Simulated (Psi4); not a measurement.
# Si2H4Cl (SMILES [SiH2][SiH2]Cl) at UPBE/aug-cc-pVDZ

Aim: the vertical electron affinity of Si2H4Cl at UPBE/aug-cc-pVDZ, from 2 runs. 

The results are computed with Psi4 1.11.

1 further run of the same task is left out (set aside as unsound or not needed).

### 1 The molecule

Si2H4Cl: 7 atoms, total charge 0, spin state doublet. SMILES: `[SiH2][SiH2]Cl`. The shape is that of a PBE0-D4/def2-TZVP optimisation. This is one conformer, not always the lowest.

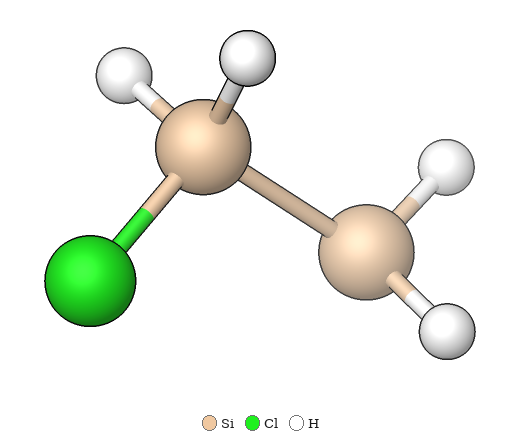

The structure, seen from a chosen angle (silicon light orange, chlorine green, hydrogen white).

### 2 The energy at UPBE/aug-cc-pVDZ

clh4si2.in reads:

```
memory 1.6 GB

molecule geom {
  0 2
  Si
  Si 1 2.323836
  Cl 2 2.062169 1 108.19449
  H 1 1.487152 2 113.92807 3 -58.91157
  H 1 1.488943 4 110.68864 2 129.38368
  H 2 1.484083 3 108.39122 1 119.45186
  H 2 1.48611 6 108.91163 3 -116.14644
  symmetry c1
  no_reorient
  no_com
}

set basis aug-cc-pVDZ
set reference uks
set puream true
set e_convergence 1e-09
set d_convergence 1e-08
set scf_type pk
set dft_radial_points 99
set dft_spherical_points 590
set maxiter 200

energy_value, wavefunction = energy("pbe", return_wfn=True)
oeprop(wavefunction, "LOWDIN_CHARGES", "DIPOLE", "QUADRUPOLE")
```

On the command line:

```console
$ psi4 clh4si2.in clh4si2.out -n 1
```

clh4si2.out:

```text
Psi4 1.11 release

   => Loading Basis Set <=

    Name: AUG-CC-PVDZ
    Role: ORBITAL
    Keyword: BASIS

         ---------------------------------------------------------
                                   SCF
                              UKS Reference
                        1 Threads,   1525 MiB Core
         ---------------------------------------------------------

  ==> Geometry <==

    Molecular point group: c1
    Full point group: C1

    Geometry (in Angstrom), charge = 0, multiplicity = 2:

       Center              X                  Y                   Z               Mass
    ------------   -----------------  -----------------  -----------------  -----------------
         SI          -0.010228688360     0.700541932740    -1.826068008525    27.976926534650
         SI          -0.010228688360     0.700541932740     0.497767991475    27.976926534650
         CL          -0.010228688360    -1.258522914087     1.141666982380    34.968852682000
         H            1.153870538726    -0.001367041792    -2.429241161172     1.007825032230
         H           -0.173051467226     2.055898556209    -2.420583292727     1.007825032230
         H           -1.236517629959     1.361575171303     1.009385856794     1.007825032230
         H            1.178497647777     1.357620749451     1.100843491314     1.007825032230

  Running in c1 symmetry.

  Rotational constants: A =      0.38307  B =      0.07831  C =      0.06721 [cm^-1]
  Rotational constants: A =  11484.24831  B =   2347.53613  C =   2014.88070 [MHz]
  Nuclear repulsion =  181.627489336329177

  Charge       = 0
  Multiplicity = 2
  Electrons    = 49
  Nalpha       = 25
  Nbeta        = 24

  ==> Algorithm <==

  SCF Algorithm Type is PK.
  DIIS enabled.
  MOM disabled.
  Fractional occupation disabled.
  Guess Type is SAD.
  Energy threshold   = 1.00e-09
  Density threshold  = 1.00e-08
  Integral threshold = 1.00e-12

  ==> Primary Basis <==

  Basis Set: AUG-CC-PVDZ
    Blend: AUG-CC-PVDZ
    Number of shells: 53
    Number of basis functions: 117
    Number of Cartesian functions: 123
    Spherical Harmonics?: true
    Max angular momentum: 2

  ==> DFT Potential <==

   => LibXC <=

    Version 7.1.2

   => Composite Functional: PBE <=

    PBE GGA Exchange-Correlation Functional

    Deriv               =              1
    GGA                 =           TRUE
    Meta                =          FALSE

    Exchange Hybrid     =          FALSE
    MP2 Hybrid          =          FALSE

   => Exchange Functionals <=

    1.0000     XC_GGA_X_PBE

   => Correlation Functionals <=

    1.0000     XC_GGA_C_PBE

   => LibXC Density Thresholds  <==

    XC_GGA_C_PBE:  1.00E-12
    XC_GGA_X_PBE:  1.00E-15

   => Molecular Quadrature <=

    Radial Scheme          =       TREUTLER
    Pruning Scheme         =           NONE
    Nuclear Scheme         =       TREUTLER

    Blocking Scheme        =         OCTREE
    BS radius alpha        =              1
    Pruning alpha          =              1
    Radial Points          =             99
    Spherical Points       =            590
    Total Points           =         394100
    Total Blocks           =           2897
    Max Points             =            256
    Max Functions          =            117
    Weights Tolerance      =       1.00E-15

  ==> Integral Setup <==

  Using in-core PK algorithm.
   Calculation information:
      Number of atoms:                   7
      Number of AO shells:              53
      Number of primitives:            187
      Number of atomic orbitals:       123
      Number of basis functions:       117

      Integral cutoff                 1.00e-12
      Number of threads:                 1

  Performing in-core PK
  Using 47658312 doubles for integral storage.
  We computed 1011289 shell quartets total.
  Whereas there are 1024596 unique shell quartets.

  ==> DiskJK: Disk-Based J/K Matrices <==

    J tasked:                  Yes
    K tasked:                   No
    wK tasked:                  No
    Memory [MiB]:             1029
    Schwarz Cutoff:          1E-12

  Cached 9.1% of DFT collocation blocks in 0.106 [GiB].

  Minimum eigenvalue in the overlap matrix is 3.7822505154E-04.
  Reciprocal condition number of the overlap matrix is 4.4052762805E-05.
    Using symmetric orthogonalization.

  ==> Pre-Iterations <==

  SCF Guess: Superposition of Atomic Densities via on-the-fly atomic UHF (no occupation information).

   -------------------------
    Irrep   Nso     Nmo
   -------------------------
     A        117     117
   -------------------------
    Total     117     117
   -------------------------

  ==> Iterations <==

                        Total Energy        Delta E     RMS |[F,P]|

   @UKS iter SAD: -1040.78727247006350   -1.04079e+03   0.00000e+00
   @UKS iter   1: -1040.97521762749193   -1.87945e-01   3.10132e-03 DIIS/ADIIS
   @UKS iter   2: -1040.98052632045938   -5.30869e-03   3.12536e-03 DIIS/ADIIS
   @UKS iter   3: -1041.08049603055929   -9.99697e-02   7.79328e-04 DIIS/ADIIS
   @UKS iter   4: -1041.08622400449985   -5.72797e-03   1.71729e-04 DIIS/ADIIS
   @UKS iter   5: -1041.08646982248797   -2.45818e-04   5.24535e-05 DIIS
   @UKS iter   6: -1041.08649606726999   -2.62448e-05   1.58934e-05 DIIS
   @UKS iter   7: -1041.08649928763430   -3.22036e-06   2.49384e-06 DIIS
   @UKS iter   8: -1041.08649936952656   -8.18923e-08   8.16312e-07 DIIS
   @UKS iter   9: -1041.08649937913492   -9.60836e-09   3.08522e-07 DIIS
   @UKS iter  10: -1041.08649938035637   -1.22145e-09   1.03735e-07 DIIS
   @UKS iter  11: -1041.08649938048779   -1.31422e-10   3.68793e-08 DIIS
   @UKS iter  12: -1041.08649938050326   -1.54614e-11   8.28614e-09 DIIS
  Energy and wave function converged.

  ==> Post-Iterations <==

   Electrons on quadrature grid:
      Nalpha   =   25.0000002088 ; deviation = 2.088e-07
      Nbeta    =   24.0000000080 ; deviation = 8.018e-09
      Ntotal   =   49.0000002168 ; deviation = 2.168e-07

   @Spin Contamination Metric:   3.365692481E-03
   @S^2 Expected:                7.500000000E-01
   @S^2 Observed:                7.533656925E-01
   @S   Expected:                5.000000000E-01
   @S   Observed:                5.000000000E-01

    Orbital Energies [Eh]
    ---------------------

    Alpha Occupied:

       1A   -100.679727     2A    -65.473813     3A    -65.445804
       4A     -9.180328     5A     -7.002373     6A     -6.994977
       7A     -6.994871     8A     -5.102022     9A     -5.078079
      10A     -3.516078    11A     -3.512212    12A     -3.511674
      13A     -3.493022    14A     -3.487935    15A     -3.487778
      16A     -0.760680    17A     -0.522859    18A     -0.462980
      19A     -0.361029    20A     -0.349872    21A     -0.328990
      22A     -0.320890    23A     -0.281510    24A     -0.267933
      25A     -0.200805

    Alpha Virtual:

      26A     -0.055822    27A     -0.030060    28A     -0.024497
      29A     -0.011056    30A      0.001780    31A      0.009204
      32A      0.014304    33A      0.020977    34A      0.025065
      35A      0.030558    36A      0.037923    37A      0.041256
      38A      0.054737    39A      0.071407    40A      0.078446
      41A      0.083301    42A      0.086492    43A      0.098755
      44A      0.108477    45A      0.112093    46A      0.123112
      47A      0.124717    48A      0.133450    49A      0.161075
      50A      0.177331    51A      0.188141    52A      0.208548
      53A      0.211491    54A      0.215295    55A      0.241253
      56A      0.250457    57A      0.258022    58A      0.271157
      59A      0.279282    60A      0.291515    61A      0.305191
      62A      0.314236    63A      0.335987    64A      0.348335
      65A      0.364836    66A      0.368273    67A      0.386757
      68A      0.398704    69A      0.407432    70A      0.419238
      71A      0.425650    72A      0.440019    73A      0.442729
      74A      0.464153    75A      0.476715    76A      0.490775
      77A      0.492982    78A      0.510354    79A      0.541603
      80A      0.551514    81A      0.558999    82A      0.568585
      83A      0.589378    84A      0.600634    85A      0.638082
      86A      0.641585    87A      0.676133    88A      0.736711
      89A      0.750637    90A      0.752774    91A      0.757550
      92A      0.838619    93A      0.859045    94A      0.924729
      95A      0.963010    96A      1.035393    97A      1.066642
      98A      1.090875    99A      1.108509   100A      1.157071
     101A      1.162917   102A      1.204601   103A      1.223133
     104A      1.249986   105A      1.456380   106A      1.536930
     107A      1.551157   108A      1.619077   109A      1.656245
     110A      1.661150   111A      1.692153   112A      1.756288
     113A      1.770855   114A      1.823475   115A      1.869477
     116A      1.958176   117A      2.003077

    Beta Occupied:

       1A   -100.679743     2A    -65.473778     3A    -65.443247
       4A     -9.180343     5A     -7.002400     6A     -6.995003
       7A     -6.994885     8A     -5.101979     9A     -5.074699
      10A     -3.515972    11A     -3.512146    12A     -3.511680
      13A     -3.485885    14A     -3.485509    15A     -3.485005
      16A     -0.760711    17A     -0.514023    18A     -0.452184
      19A     -0.360073    20A     -0.347415    21A     -0.324915
      22A     -0.317386    23A     -0.280723    24A     -0.263254

    Beta Virtual:

      25A     -0.142502    26A     -0.051736    27A     -0.022853
      28A     -0.017352    29A      0.000619    30A      0.009985
      31A      0.016041    32A      0.021561    33A      0.025073
      34A      0.034770    35A      0.038803    36A      0.044015
      37A      0.053739    38A      0.058570    39A      0.075736
      40A      0.084155    41A      0.088525    42A      0.094155
      43A      0.105377    44A      0.117861    45A      0.118796
      46A      0.128336    47A      0.129433    48A      0.140050
      49A      0.170786    50A      0.179839    51A      0.196475
      52A      0.213820    53A      0.218808    54A      0.220454
      55A      0.247750    56A      0.256897    57A      0.267483
      58A      0.278473    59A      0.287774    60A      0.301879
      61A      0.312184    62A      0.319229    63A      0.345206
      64A      0.357583    65A      0.369900    66A      0.379391
      67A      0.392828    68A      0.405869    69A      0.423018
      70A      0.426419    71A      0.430457    72A      0.448460
      73A      0.454504    74A      0.473160    75A      0.481731
      76A      0.502569    77A      0.510119    78A      0.518919
      79A      0.547775    80A      0.564427    81A      0.567431
      82A      0.573534    83A      0.600042    84A      0.616886
      85A      0.641461    86A      0.649081    87A      0.700582
      88A      0.740602    89A      0.755007    90A      0.763655
      91A      0.765252    92A      0.840481    93A      0.862395
      94A      0.926211    95A      0.971473    96A      1.046087
      97A      1.072677    98A      1.096773    99A      1.112203
     100A      1.158050   101A      1.164164   102A      1.205843
     103A      1.223401   104A      1.250919   105A      1.457742
     106A      1.539456   107A      1.553796   108A      1.623983
     109A      1.659845   110A      1.665424   111A      1.695775
     112A      1.759553   113A      1.773344   114A      1.828138
     115A      1.873057   116A      1.964215   117A      2.007898

    Final Occupation by Irrep:
              A
    DOCC [    24 ]
    SOCC [     1 ]
    NA   [    25 ]
    NB   [    24 ]

  @UKS Final Energy: -1041.08649938050326

   => Energetics <=

    Nuclear Repulsion Energy =            181.6274893363291767
    One-Electron Energy =               -1801.7516182067797672
    Two-Electron Energy =                 650.0614204804745668
    DFT Exchange-Correlation Energy =     -71.0237909905273312
    Empirical Dispersion Energy =           0.0000000000000000
    VV10 Nonlocal Energy =                  0.0000000000000000
    Total Energy =                      -1041.0864993805032555

  UHF NO Occupations:
  HONO-2 :   23  A 1.9996835
  HONO-1 :   24  A 1.9989390
  HONO-0 :   25  A 1.0000000
  LUNO+0 :   26  A 0.0010610
  LUNO+1 :   27  A 0.0003165
  LUNO+2 :   28  A 0.0002575
  LUNO+3 :   29  A 0.0000403

Computation Completed

Properties will be evaluated at   0.000000,   0.000000,   0.000000 [a0]

Properties computed using the SCF density matrix

 Multipole Moments:

 ------------------------------------------------------------------------------------
     Multipole            Electronic (a.u.)      Nuclear  (a.u.)        Total (a.u.)
 ------------------------------------------------------------------------------------

 L = 1.  Multiply by 2.5417464519 to convert [e a0] to [Debye]
 Dipole X            :         -0.8643306            0.8740137            0.0096831
 Dipole Y            :         -5.1868377            5.6578627            0.4710250
 Dipole Z            :          3.4005661           -3.6423652           -0.2417991
 Magnitude           :                                                    0.5295518

 ------------------------------------------------------------------------------------

	total time  =         35 seconds =       0.58 minutes

Properties will be evaluated at   0.000000,   0.000000,   0.000000 [a0]
OEProp: No title given, name of density matrix used for the following properties is 'SCF alpha density'

 Multipole Moments:

 ------------------------------------------------------------------------------------
     Multipole            Electronic (a.u.)      Nuclear  (a.u.)        Total (a.u.)
 ------------------------------------------------------------------------------------

 L = 1.  Multiply by 2.5417464519 to convert [e a0] to [Debye]
 Dipole X            :         -0.8643306            0.8740137            0.0096831
 Dipole Y            :         -5.1868377            5.6578627            0.4710250
 Dipole Z            :          3.4005661           -3.6423652           -0.2417991
 Magnitude           :                                                    0.5295518

 L = 2.  Multiply by 1.3450342976 to convert [e a0^2] to [Debye ang]
 Quadrupole XX       :        -46.7759478           15.2981016          -31.4778461
 Quadrupole XY       :          1.3301720           -1.5098760           -0.1797040
 Quadrupole XZ       :          8.3087415           -8.3678383           -0.0590968
 Quadrupole YY       :       -204.8973190          173.5214415          -31.3758775
 Quadrupole YZ       :        141.8838335         -141.2624940            0.6213395
 Quadrupole ZZ       :       -339.6411311          308.1870894          -31.4540417
 Traceless XX        :        150.3288515         -150.3707759           -0.0419243
 Traceless YY        :         -7.7925197            7.8525640            0.0600443
 Traceless ZZ        :       -142.5363318          142.5182119           -0.0181199

 ------------------------------------------------------------------------------------
  Lowdin Charges: (a.u.)
   Center  Symbol    Alpha    Beta     Spin     Total
       1    SI     7.13154  6.39791  0.73364  0.47055
       2    SI     7.01382  6.89336  0.12047  0.09282
       3    CL     8.45052  8.45141 -0.00089  0.09807
       4     H     0.62328  0.56284  0.06044 -0.18611
       5     H     0.62468  0.56511  0.05957 -0.18979
       6     H     0.57009  0.57165 -0.00156 -0.14174
       7     H     0.58606  0.55773  0.02834 -0.14379

  Total alpha = 25.00000, Total beta = 24.00000, Total charge =  0.00000

    Psi4 run time: 0:00:35.05
```

Wall time 36 s (1 thread of Intel Xeon 6975P-C (Granite Rapids), shared host); peak memory 0.78 GiB.

(Part 1 of 2 ends here.)
